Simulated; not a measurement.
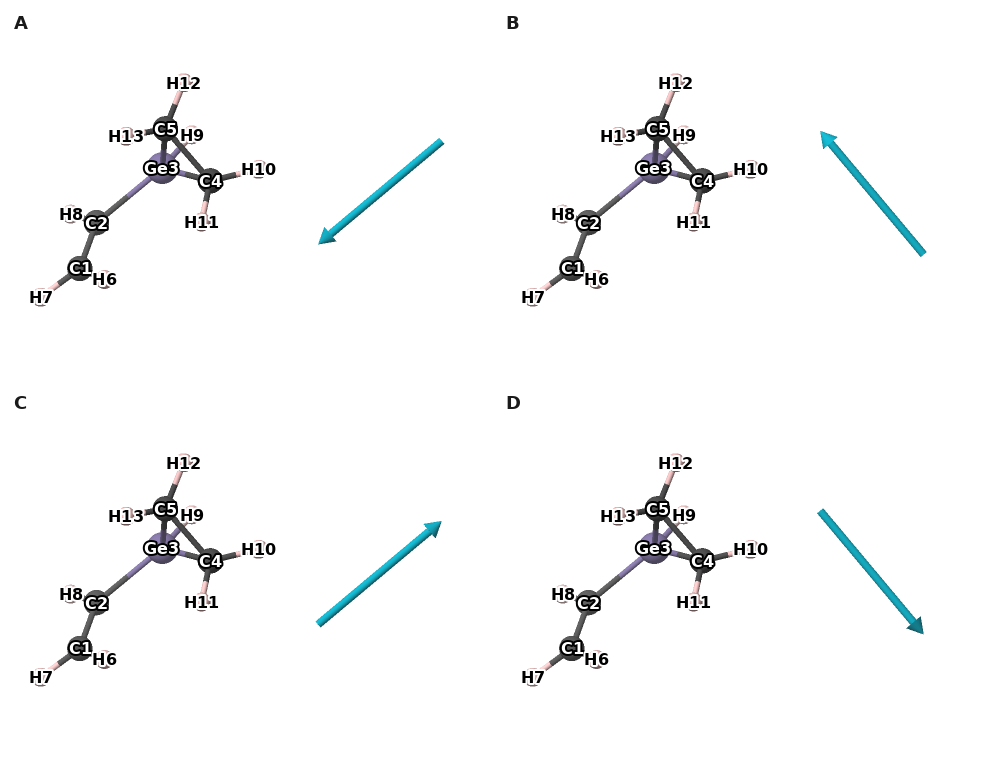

The same molecule four times, each with an arrow. Computed geometry: PBE-D4/def2-SVP optimisation. No frequency run is at hand to confirm it as a minimum. Properties computed with RKS PBE-D4/def2-SVP.

Which arrow points along the dipole moment, from the negative to the positive end?

A. The dipole moment is 0.35 D; it points from the side of H10, H12 to the side of H7 (the outermost atoms at the two ends).

The run behind this (13 atoms in its input) took 44 s of wall time on 2 threads of AMD EPYC 7R13. The host was shared, and the program was a development build.
